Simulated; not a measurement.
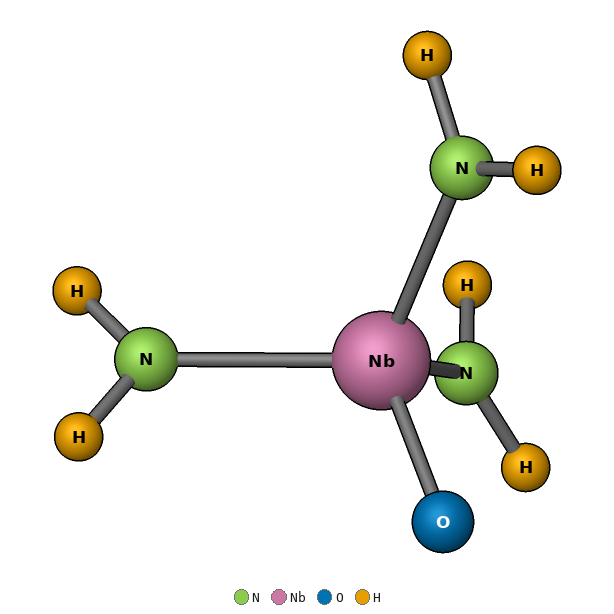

Charge 0, singlet. Sticks follow a distance rule. Harmonic vibrations computed with RKS PBE0-D4/def2-TZVP, core potentials on Nb at a stationary point of the same level.

Question: Is this a minimum or a saddle point?

Answer: A minimum: no imaginary frequency, and the lowest mode lies at 105 cm⁻¹.

Question: How many vibrational modes are there, and where do they lie?

Answer: 27 modes: 105, 180, 180, 188, 205, 205, 352, 352, 423, 451, 451, 555, 556, 577, 677, 677, 678, 1037, 1544, 1544, 1550, 3574, 3574, 3577, 3671, 3671, 3671 cm⁻¹.

Run time: the PBE0-D4/def2-TZVP vibrational analysis behind this (11 atoms in its input) needed 97 s (wall time) on 4 threads of Intel Xeon 6975P-C. The host was shared with other jobs. The program was a development build.
